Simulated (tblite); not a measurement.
# C4H6O: molecular dynamics (part 1 of 2)

System: C4H6O (2,3-butadien-1-ol).
Method: GFN2-xTB Langevin dynamics, gas phase (tblite 0.8.0).

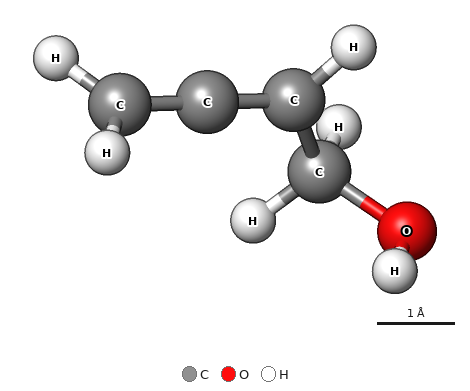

Fig. 1: The input geometry (ball-and-stick view, seen at a tilt). Bond lengths as drawn: C–C 1.29 to 1.51 Å, C–H 1.08 to 1.10 Å, C–O 1.41 Å and H–O 0.96 Å.

## Input file
```
{"job": {"kind": "md", "xc": "GFN2-xTB", "basis": "xTB", "temperature": 300, "steps": 2000, "every": 50}, "charge": 0, "multiplicity": 1}
C      1.560474    -0.346141     1.674866
C      0.901865     0.118294     0.662633
C      0.214578     0.584816    -0.332975
C     -1.238312     0.256943    -0.573284
O     -1.446100    -0.366664    -1.822231
H      1.618810     0.190750     2.608129
H      2.092456    -1.282890     1.625858
H      0.676352     1.218029    -1.078702
H     -1.824502     1.179918    -0.613207
H     -1.620010    -0.370353     0.244418
H     -0.930186    -1.180031    -1.851607
```

The first line tells a small driver script what to run in tblite; the rest is the geometry in Å.

Hardware: 1 CPU thread, shared host.

Command:
```bash
OMP_NUM_THREADS=1 python <driver script> task.json out
```

## The program's output
```
t/fs     T/K      E/eV
    0.0   263.2   -424.49768
   25.0   182.9   -424.20522
   50.0   167.5   -424.12800
   75.0   243.2   -424.17791
  100.0   246.2   -424.12314
  125.0   279.2   -424.13307
  150.0   237.2   -423.98354
  175.0   303.1   -424.15129
  200.0   370.7   -424.17465
  225.0   367.5   -424.04514
  250.0   273.5   -423.95414
  275.0   368.6   -424.14401
  300.0   208.2   -423.88620
  325.0   412.1   -424.21972
  350.0   341.0   -424.04947
  375.0   299.5   -424.07441
  400.0   147.5   -423.93512
  425.0   382.8   -424.18324
  450.0   379.6   -424.22320
  475.0   282.4   -424.10529
  500.0   183.4   -424.00153
  525.0   416.8   -424.28590
  550.0   220.4   -424.10295
  575.0   346.6   -424.25061
  600.0   259.2   -424.22772
  625.0   352.8   -424.21126
  650.0   376.7   -424.19065
  675.0   335.0   -424.10656
  700.0   259.1   -424.21642
  725.0   250.6   -424.25743
  750.0   277.4   -424.10302
  775.0   306.4   -424.24730
  800.0   307.9   -424.20573
  825.0   214.8   -424.08115
  850.0   276.9   -424.21621
  875.0   307.2   -424.30883
  900.0   348.6   -424.25457
  925.0   255.7   -424.17861
  950.0   324.2   -424.22648
  975.0   310.8   -424.04708
 1000.0   266.5   -423.96445
```

## Trajectory as extended XYZ (Å, eV, eV/Å), 41 frames, from step=0 to step=40
```
11
Properties=species:S:1:pos:R:3:forces:R:3 step=0 time_fs=0.0 energy=-424.49768 temperature=263.2
C     1.5605   -0.3461    1.6749    0.0011  -0.0009   0.0009
C     0.9019    0.1183    0.6626   -0.0048   0.0045  -0.0067
C     0.2146    0.5848   -0.3330    0.0026  -0.0030   0.0025
C    -1.2383    0.2569   -0.5733    0.0020   0.0008   0.0009
O    -1.4461   -0.3667   -1.8222   -0.0001  -0.0013  -0.0032
H     1.6188    0.1908    2.6081    0.0008  -0.0005   0.0011
H     2.0925   -1.2829    1.6259   -0.0001   0.0001   0.0003
H     0.6764    1.2180   -1.0787   -0.0005  -0.0006   0.0014
H    -1.8245    1.1799   -0.6132   -0.0002   0.0019   0.0004
H    -1.6200   -0.3704    0.2444   -0.0013  -0.0010   0.0026
H    -0.9302   -1.1800   -1.8516    0.0006  -0.0002  -0.0002
11
Properties=species:S:1:pos:R:3:forces:R:3 step=1 time_fs=25.0 energy=-424.20522 temperature=182.9
C     1.4859   -0.4973    1.6285    0.0598   0.7043   0.2502
C     0.8874    0.1393    0.6653   -0.2213  -0.5894  -0.5788
C     0.1614    0.6467   -0.2961    0.8270  -1.0049   1.3002
C    -1.2577    0.3114   -0.5516   -0.3401  -0.7654   1.0183
O    -1.3894   -0.3802   -1.7730   -0.1412  -0.0388   0.1683
H     1.6546    0.0650    2.5404   -0.0459  -0.2294   0.1470
H     1.9349   -1.4866    1.6168   -0.2172   0.3601  -0.3774
H     0.5345    1.2137   -1.0778    1.0910   1.0889  -1.0708
H    -1.8108    1.2403   -0.5642   -0.5760   0.0333  -0.2035
H    -1.5670   -0.3711    0.2671   -0.4761   0.5510  -0.0826
H    -1.1279   -1.2747   -1.5335    0.0400  -0.1098  -0.5709
11
Properties=species:S:1:pos:R:3:forces:R:3 step=2 time_fs=50.0 energy=-424.12800 temperature=167.5
C     1.4222   -0.6045    1.6304   -0.4106   0.0045   0.1316
C     0.8879    0.0443    0.6334    0.0740  -0.7188   0.6836
C     0.1374    0.6507   -0.2234    0.8584   1.4491  -1.9319
C    -1.3338    0.3258   -0.4936    1.4988   0.5227   0.1854
O    -1.4483   -0.3541   -1.7165   -1.4634   1.7483  -0.0086
H     1.2614   -0.2716    2.6476    0.2543   0.3431  -0.0538
H     1.9662   -1.5405    1.5993   -0.1068   0.1962  -0.4583
H     0.5975    1.3951   -1.0034   -0.8120  -1.1840   1.5916
H    -1.8069    1.2977   -0.5822   -0.5795  -0.0961   0.0177
H    -1.6576   -0.2591    0.3665   -0.5788  -0.0679  -0.0145
H    -0.9326   -1.1006   -1.5801    1.2654  -2.1971  -0.1427
11
Properties=species:S:1:pos:R:3:forces:R:3 step=3 time_fs=75.0 energy=-424.17791 temperature=243.2
C     1.3968   -0.7285    1.6234    0.5761  -0.4293  -0.2209
C     0.7513   -0.1084    0.6920    0.1454   0.7964   0.0337
C     0.1179    0.6355   -0.1674   -0.3013  -0.1957  -0.4147
C    -1.3713    0.3329   -0.4812    1.7502   1.5162  -1.1812
O    -1.5490   -0.3703   -1.7107    0.7072  -0.6019   0.7258
H     1.6695   -0.3309    2.5864   -0.5214   0.0864   0.0884
H     1.8484   -1.6883    1.4118    0.0557  -0.0226  -0.0318
H     0.6338    1.4503   -0.7380   -0.5378  -1.1029   0.3892
H    -1.7575    1.3183   -0.7278   -0.7158   0.1651   0.3095
H    -1.8062   -0.0781    0.4078   -0.5419  -0.6393   0.1333
H    -0.8424   -1.0470   -1.8010   -0.6166   0.4276   0.1688
11
Properties=species:S:1:pos:R:3:forces:R:3 step=4 time_fs=100.0 energy=-424.12314 temperature=246.2
C     1.4202   -0.8908    1.5867   -0.3798   0.5337  -0.4088
C     0.7114   -0.1592    0.7613    0.2802  -0.2940   0.0508
C     0.0998    0.5118   -0.1891   -1.8604  -2.2104   2.9129
C    -1.4207    0.3776   -0.4754    1.9026   0.6593  -0.8384
O    -1.5175   -0.3552   -1.6816    0.0931  -2.1319   0.8086
H     1.6955   -0.6246    2.6029   -0.3223   0.1980  -0.2792
H     1.8268   -1.8419    1.2815   -0.0767  -0.0717  -0.1528
H     0.6557    1.1478   -0.7373    1.3662   1.8937  -1.8690
H    -1.8165    1.3281   -0.8012   -0.1279   0.6150   0.2633
H    -1.9417    0.0555    0.4197   -0.2338  -0.6713  -0.1594
H    -1.1392   -1.2780   -1.5218   -0.6412   1.4795  -0.3280
11
Properties=species:S:1:pos:R:3:forces:R:3 step=5 time_fs=125.0 energy=-424.13307 temperature=279.2
C     1.4369   -0.9867    1.5502   -0.4673   0.3632   0.2598
C     0.6784   -0.2889    0.7504   -0.6496  -0.0610  -0.5126
C     0.0351    0.4558   -0.1451    1.2568  -1.7346   2.1462
C    -1.3890    0.4082   -0.5416    0.1351  -0.4068   0.1443
O    -1.5341   -0.3673   -1.7137   -0.9275   1.4982  -0.3194
H     1.6150   -0.6636    2.5776    0.0176   0.0590  -0.3655
H     1.8811   -1.9533    1.3275   -0.2835   0.2922  -0.2339
H     0.7462    0.9458   -0.7078    0.9165   1.5610  -1.4724
H    -1.8226    1.3517   -0.8253    0.0797   0.6153   0.0993
H    -1.8905    0.0201    0.3439   -0.7240  -0.3611  -0.0909
H    -1.2420   -1.2309   -1.5536    0.6462  -1.8253   0.3451
11
Properties=species:S:1:pos:R:3:forces:R:3 step=6 time_fs=150.0 energy=-423.98354 temperature=237.2
C     1.4044   -1.0664    1.5541   -1.7698   1.3574  -0.9784
C     0.6385   -0.3989    0.7052    1.3046  -1.7820   1.8829
C    -0.0029    0.3148   -0.1566    4.9584   1.7503   0.5001
C    -1.3458    0.3031   -0.5257   -3.3996   0.6000  -0.5332
O    -1.5323   -0.4317   -1.7101    0.2537  -0.6457  -0.5298
H     1.5283   -0.7416    2.5586    0.0046   0.5081   0.5044
H     1.7717   -2.0395    1.4213    0.4621  -0.8571  -0.6876
H     0.7302    1.0613   -0.6261   -1.1773  -0.7533   0.0029
H    -1.7268    1.3159   -0.7258    0.0214   0.0314  -0.0846
H    -1.9774   -0.0923    0.2812   -0.1248  -0.3432   0.0511
H    -0.7567   -1.0199   -1.7834   -0.5333   0.1340  -0.1278
11
Properties=species:S:1:pos:R:3:forces:R:3 step=7 time_fs=175.0 energy=-424.15129 temperature=303.1
C     1.3144   -1.1621    1.6145    0.6415  -0.3820   0.5746
C     0.7539   -0.4469    0.7012   -1.0266   0.9033  -0.5150
C     0.0771    0.3281   -0.1213    1.3036   0.0014  -1.0357
C    -1.3836    0.1763   -0.4812   -0.4958  -0.0779  -0.6456
O    -1.5694   -0.4940   -1.7795    1.4930   0.6121   1.0401
H     1.4606   -0.8909    2.6640   -0.2437   0.2493  -0.5024
H     1.8110   -2.0991    1.3856   -0.2372   0.0221  -0.1645
H     0.6967    0.9982   -0.8528   -1.1844  -0.9440   1.4130
H    -1.8782    1.1817   -0.5129    0.3970  -0.6363  -0.2610
H    -1.9614   -0.4329    0.2290    0.3835   0.0836   0.1638
H    -0.6622   -0.8151   -1.9969   -1.0308   0.1684  -0.0672
11
Properties=species:S:1:pos:R:3:forces:R:3 step=8 time_fs=200.0 energy=-424.17465 temperature=370.7
C     1.1242   -1.2804    1.5604    1.2020  -0.7661  -0.2140
C     0.7320   -0.3727    0.7152    0.4508  -0.3700   0.1430
C     0.1745    0.3600   -0.2092   -1.6441  -1.8170   1.4132
C    -1.3027   -0.0150   -0.4644   -0.4544   0.9165  -0.2671
O    -1.5488   -0.5201   -1.7749   -0.1616   0.8026   0.6146
H     1.0782   -1.1910    2.6442   -0.2405   0.2244  -0.3806
H     1.7631   -2.1767    1.2684   -1.0228   1.1930   0.0781
H     0.5351    1.2569   -0.5914    0.5529   0.9560  -0.6430
H    -1.9212    0.9170   -0.3291    0.4113  -0.6799  -0.3652
H    -1.7011   -0.7441    0.2643    0.4754   0.0964  -0.0307
H    -0.8040   -1.0751   -1.9632    0.4310  -0.5558  -0.3483
11
Properties=species:S:1:pos:R:3:forces:R:3 step=9 time_fs=225.0 energy=-424.04514 temperature=367.5
C     1.0336   -1.3529    1.4610   -0.0384  -0.2134   0.2757
C     0.8213   -0.3848    0.6403    0.1245   0.0325  -0.2226
C     0.1902    0.3705   -0.1999   -0.1421  -1.3434   0.8968
C    -1.2010   -0.1011   -0.4491   -1.7110  -0.3263   0.3978
O    -1.4693   -0.4957   -1.7496   -0.2056   0.3483  -1.0828
H     0.8375   -1.2881    2.4964   -0.1151   0.4680   0.9429
H     1.3881   -2.3201    1.2247    0.5766  -0.5526  -0.6424
H     0.4941    1.2287   -0.6930    0.6373   1.1460  -0.6660
H    -1.8871    0.7376   -0.3691   -0.1970   0.4152   0.5916
H    -1.5506   -0.9349    0.2392    0.6082   0.9439  -0.2334
H    -1.1872   -1.3855   -1.8799    0.4625  -0.9183  -0.2577
11
Properties=species:S:1:pos:R:3:forces:R:3 step=10 time_fs=250.0 energy=-423.95414 temperature=273.5
C     1.1416   -1.4322    1.4102    0.2291   0.9073   1.8259
C     0.8863   -0.4462    0.6051   -0.8859  -0.9707   0.2776
C     0.1274    0.2981   -0.1329    2.0384   1.8199  -2.2001
C    -1.2846   -0.0406   -0.4813   -0.2561  -1.7103   0.7991
O    -1.4460   -0.5455   -1.7724    0.4940  -1.0677  -0.8049
H     1.1970   -1.3056    2.5137   -0.1604   0.2796  -0.7414
H     1.5256   -2.3793    1.1743    0.4012  -0.8303  -0.8269
H     0.6789    1.0844   -0.8328   -1.3902  -1.2510   1.4939
H    -1.9447    0.7924   -0.4674   -0.4402   0.8969   0.3741
H    -1.6370   -0.8660    0.2148    0.1675   1.0195  -0.0827
H    -1.0970   -1.4673   -1.7994   -0.1974   0.9069  -0.1146
11
Properties=species:S:1:pos:R:3:forces:R:3 step=11 time_fs=275.0 energy=-424.14401 temperature=368.6
C     1.4075   -1.4558    1.3793    0.0269  -0.9267  -0.2271
C     0.6158   -0.6760    0.6965    1.8589  -0.5088   0.4681
C     0.1598    0.1983   -0.1418   -0.7400   1.1781   0.3589
C    -1.3143    0.0753   -0.5205    0.7460  -0.4355  -1.1438
O    -1.4401   -0.5491   -1.8028    0.2710  -0.1964  -0.2416
H     1.5308   -1.4865    2.4463   -0.4036   0.5355   0.2749
H     1.9378   -2.3497    0.9960   -0.4730   0.7482  -0.3947
H     0.7600    1.1222   -0.3776   -0.7998  -1.1783  -0.0540
H    -1.8257    1.0264   -0.6521    0.0445   0.0623   0.2449
H    -1.8162   -0.5850    0.1818   -0.1880   0.1642   0.4689
H    -0.8803   -1.3504   -1.8569   -0.3430   0.5574   0.2454
11
Properties=species:S:1:pos:R:3:forces:R:3 step=12 time_fs=300.0 energy=-423.88620 temperature=208.2
C     1.5687   -1.5221    1.4413   -0.4642  -0.2366  -1.1691
C     0.7092   -0.8320    0.7419   -0.3769   0.0241   0.4846
C     0.0411    0.0290    0.0114   -0.3485  -1.0958   1.0872
C    -1.3450    0.1728   -0.5751    1.4061   0.3817  -2.5770
O    -1.3716   -0.6076   -1.8291   -0.7262   0.7863   0.7437
H     1.7982   -1.4754    2.4767   -0.2217   0.4733   0.4968
H     2.1043   -2.3247    0.9521   -0.0113  -0.0732  -0.1316
H     0.6860    0.7642   -0.3564    0.8402   1.2494  -0.5998
H    -1.3354    1.2087   -1.0272   -0.5305  -0.6128   0.8544
H    -2.2576   -0.0117   -0.0382    0.0449  -0.3044   0.5882
H    -0.7753   -1.3405   -1.7695    0.3882  -0.5919   0.2226
11
Properties=species:S:1:pos:R:3:forces:R:3 step=13 time_fs=325.0 energy=-424.21972 temperature=412.1
C     1.5265   -1.5962    1.4567    0.0127   0.4300   0.2422
C     0.7165   -0.9018    0.7068    0.1390  -0.2426   0.6653
C     0.1046    0.0328    0.0271    0.5074  -1.0982   0.7901
C    -1.2538    0.1123   -0.5474   -0.6208  -0.4068  -0.6547
O    -1.3548   -0.6547   -1.7533    0.3169  -0.1680   0.0867
H     1.7135   -1.3781    2.5206   -0.4781  -0.0769  -0.6188
H     2.1576   -2.3872    1.0865   -0.1751  -0.0934  -0.2033
H     0.8162    0.7583   -0.2450    0.4504   1.2045  -0.6625
H    -1.4636    1.1375   -0.8596   -0.1097  -0.0023   0.1151
H    -2.0498   -0.2515    0.1183    0.1883   0.1335   0.2716
H    -0.9224   -1.5135   -1.6064   -0.2311   0.3202  -0.0319
11
Properties=species:S:1:pos:R:3:forces:R:3 step=14 time_fs=350.0 energy=-424.04947 temperature=341.0
C     1.4063   -1.7789    1.3810   -1.8879   1.3760   0.7722
C     0.8139   -0.8370    0.6785    0.6168  -0.1353  -0.2645
C     0.2493    0.1296   -0.0208    1.9462   0.0000   1.0687
C    -1.1746   -0.0373   -0.4477    0.1140  -0.4404   0.6432
O    -1.3320   -0.6612   -1.6853   -0.2034  -0.6932  -0.2304
H     1.0882   -1.8348    2.4511    0.6656   0.0962  -0.7947
H     2.0135   -2.5746    1.0429    0.2700  -0.3283  -0.4592
H     0.8681    1.0715   -0.1935   -1.1977  -1.1963   0.0912
H    -1.6989    0.8806   -0.4058   -0.3934   1.3280  -0.4974
H    -1.6737   -0.6501    0.3023   -0.0736  -0.2372   0.4369
H    -1.3657   -1.5997   -1.4408    0.1435   0.2304  -0.7660
11
Properties=species:S:1:pos:R:3:forces:R:3 step=15 time_fs=375.0 energy=-424.07441 temperature=299.5
C     1.2145   -1.8741    1.3792    0.2543   0.8125  -1.8733
C     1.0322   -0.7292    0.7511   -1.2381  -0.8832   0.2756
C     0.3311    0.1253    0.0522    0.3913  -0.7833   0.0128
C    -1.1246   -0.2298   -0.3497   -0.1269   1.5204   0.9293
O    -1.3581   -0.6965   -1.6351    0.2501   0.2760  -0.1325
H     1.1346   -2.0425    2.4084   -0.0336   0.0422   1.0549
H     1.5790   -2.6983    0.7757    0.2172  -0.0191   0.2284
H     0.7529    1.0613   -0.2971   -0.2663  -0.2148  -0.0709
H    -1.6089    0.7483   -0.3541   -0.3292   0.2259   0.1524
H    -1.6542   -0.8468    0.4093    0.6157   0.0772  -0.2086
H    -1.1730   -1.6201   -1.6088    0.2656  -1.0538  -0.3682
11
Properties=species:S:1:pos:R:3:forces:R:3 step=16 time_fs=400.0 energy=-423.93512 temperature=147.5
C     1.2177   -1.9033    1.4195    1.5232   0.5346  -0.6533
C     0.9336   -0.8170    0.7583    0.4933   0.5258  -0.4448
C     0.4280    0.0814   -0.0617   -0.3465  -2.4728   1.8432
C    -1.0205   -0.2958   -0.2677   -1.5035   1.9496   0.3306
O    -1.2884   -0.7408   -1.5674    0.8305  -1.1606   0.3956
H     1.3406   -1.9196    2.4809   -0.3909  -0.0692   0.3418
H     1.8741   -2.6128    0.8952   -0.7611  -0.1130   0.2149
H     0.9423    0.8970   -0.4726    0.1216   0.7232  -0.3470
H    -1.6673    0.6086   -0.0787    0.4224  -0.4180  -0.4994
H    -1.3640   -0.9884    0.5365    0.3655  -0.1023  -0.6302
H    -0.6838   -1.5209   -1.6191   -0.7544   0.6029  -0.5515
11
Properties=species:S:1:pos:R:3:forces:R:3 step=17 time_fs=425.0 energy=-424.18324 temperature=382.8
C     1.4387   -1.8914    1.5276   -1.1775   1.4535  -0.8212
C     1.0593   -0.9475    0.6801   -0.3753  -0.6665   0.7785
C     0.3743   -0.0287    0.0369    1.5204  -0.5410  -0.2643
C    -1.0672   -0.2685   -0.2651   -1.1267   0.7501   0.1683
O    -1.2750   -0.8140   -1.5812    0.2819   0.2905   1.2535
H     1.4366   -1.6294    2.5753    0.1953  -0.1743   0.0370
H     1.5176   -2.9277    1.2693    0.5886  -0.0027  -0.1750
H     0.8672    0.7849   -0.5130   -0.2408  -0.4260   0.2419
H    -1.5996    0.7047   -0.2139    0.1551  -0.3248  -0.4567
H    -1.5423   -0.8570    0.5526    0.2850  -0.3035  -0.5975
H    -0.6745   -1.5658   -1.6400   -0.1060  -0.0553  -0.1645
11
Properties=species:S:1:pos:R:3:forces:R:3 step=18 time_fs=450.0 energy=-424.22320 temperature=379.6
C     1.6339   -1.8844    1.5967   -0.6867   1.3925  -1.0271
C     1.0718   -1.0050    0.7940   -0.9194  -0.1505   0.2658
C     0.3582   -0.2463   -0.0170    2.9193   0.5658   0.7297
C    -1.0826   -0.2773   -0.2838   -0.1692   0.5410  -1.0813
O    -1.2733   -0.8888   -1.5328   -0.7386   0.2466  -0.6776
H     1.8015   -1.7554    2.6487    0.0620   0.2075  -0.0041
H     2.0493   -2.7342    1.1229    0.2558  -0.8465  -0.0562
H     0.9460    0.4726   -0.6337   -0.5063  -0.3938   0.4700
H    -1.5693    0.6960   -0.4143    0.4558   0.2134   0.1641
H    -1.5807   -0.7764    0.4921   -0.9334  -1.0168   1.2146
H    -1.0172   -1.7987   -1.4735    0.2607  -0.7592   0.0020
11
Properties=species:S:1:pos:R:3:forces:R:3 step=19 time_fs=475.0 energy=-424.10529 temperature=282.4
C     1.8861   -1.7888    1.5782   -0.5563   0.3653  -0.3472
C     1.0014   -1.0910    0.9048    1.1150  -0.7207  -0.0329
C     0.4619   -0.3383   -0.0099   -0.2762  -0.4139  -0.0212
C    -1.0142   -0.3083   -0.3744    0.7259  -0.0030  -0.3080
O    -1.3269   -0.9977   -1.5641   -0.3873  -2.0889  -0.0274
H     2.2594   -1.4222    2.5195   -0.0784  -0.1692   0.1729
H     2.2684   -2.7586    1.2431   -0.3354   0.5029   0.1224
H     1.1922    0.2052   -0.5808   -0.1614   0.3838  -0.4354
H    -1.3827    0.6710   -0.6534    0.1678   0.6174   0.5930
H    -1.4948   -0.7277    0.4874   -0.8323  -0.0875   0.4106
H    -1.5519   -1.9675   -1.4032    0.6187   1.6139  -0.1268
11
Properties=species:S:1:pos:R:3:forces:R:3 step=20 time_fs=500.0 energy=-424.00153 temperature=183.4
C     1.9813   -1.7429    1.7108   -0.2142  -0.3355  -0.1012
C     1.2060   -1.1165    0.8747   -0.6524  -0.6302   0.5704
C     0.5103   -0.5207   -0.0446   -0.9263   0.2249   0.5835
C    -0.9876   -0.3112   -0.4426    1.4918   1.3023   0.5326
O    -1.3065   -1.0525   -1.5536   -0.5438  -0.1872  -0.8377
H     2.1403   -1.4333    2.7433    0.0904   0.0885  -0.5334
H     2.4548   -2.6790    1.4023   -0.2029   0.3124   0.2506
H     1.1382    0.0915   -0.6088    0.7757   1.1112  -1.2123
H    -1.0395    0.7710   -0.8687   -0.1916  -1.4341   1.2178
H    -1.6571   -0.4986    0.4354    0.3241   0.2621  -0.5944
H    -1.1820   -1.9766   -1.3723    0.0493  -0.7145   0.1240
```

Timing: the tblite run behind this (11 atoms in its input) took 14 s (wall time) on one thread of AMD EPYC, with a peak memory of 0.18 GiB. The machine was shared with other jobs.
